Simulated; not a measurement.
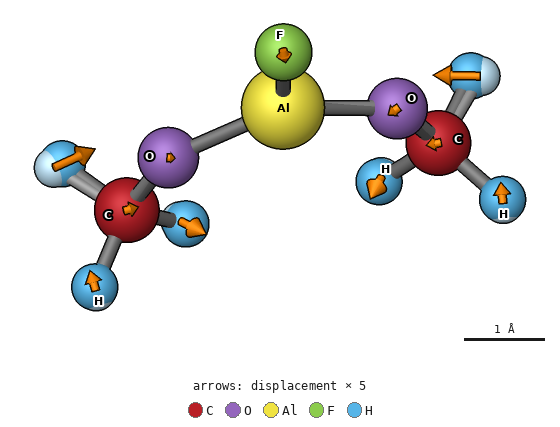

A relaxation of C2H6AlFO2. The starting structure is drawn faded, the final one solid; orange arrows show the displacements, magnified 5 times. The two geometries are superimposed by the best rigid fit.

A ball-and-stick model, seen from a free direction.

The start comes from PBE-D4/def2-SVP.

Level of theory: RKS PBE0-D4/def2-TZVP.

Input file:
```yaml
crystal:
  periodic: [false, false, false]
  atoms:
    - {symbol: C, position_ang: [-1.262241, -1.613750, 0.581438]}
    - {symbol: O, position_ang: [-1.292409, -0.298674, 1.059657]}
    - {symbol: Al, position_ang: [-0.486191, 1.178393, 0.852396]}
    - {symbol: F, position_ang: [-1.021669, 2.456850, 1.776442]}
    - {symbol: O, position_ang: [0.805046, 1.492578, -0.201464]}
    - {symbol: C, position_ang: [1.601118, 0.822682, -1.138588]}
    - {symbol: H, position_ang: [-1.007219, -2.324812, 1.400104]}
    - {symbol: H, position_ang: [-0.523761, -1.774563, -0.239372]}
    - {symbol: H, position_ang: [-2.262025, -1.909428, 0.190007]}
    - {symbol: H, position_ang: [2.662331, 0.788396, -0.801420]}
    - {symbol: H, position_ang: [1.584653, 1.355912, -2.116133]}
    - {symbol: H, position_ang: [1.279266, -0.228684, -1.328868]}
basis:
  gaussian: {orbitals: def2-TZVP}
hamiltonian: {xc: pbe0, dispersion: d4}
relax: {f_tol: 0.005, max_steps: 150}
```

Command:
```bash
dft run in.yaml --threads 4 --pin off --events-out ev --progress --plain --max-ram 10444MiB
```

### Atoms of which element are displaced furthest, and by how much?

Hydrogen: up to 0.13 Å, against 0.04 Å for carbon.

### Describe the change and its energy.

H9 moves most after the best rigid fit: 0.13 Å. Largest moves by element: H 0.13 Å, C 0.04 Å, F 0.04 Å, O 0.04 Å, Al 0.01 Å. Near-neighbour distances that change, for instance: Al3–O5 1.696 → 1.669 Å, Al3–F4 1.666 → 1.639 Å, C1–H7 1.114 → 1.095 Å, C1–H8 1.116 → 1.097 Å. Over 11 accepted moves (12 points after the start) the energy falls by 0.074 eV. The largest force component goes from 0.63 to 0.0022 eV/Å. The line search rejected the trial step at point 10 of the run, counted from 0. The forces were under the threshold at step 6 (counted from 0), but the run went on from there. The run took 19 s on 4 threads of AMD EPYC 9R45 96-Core, with other jobs on the host.
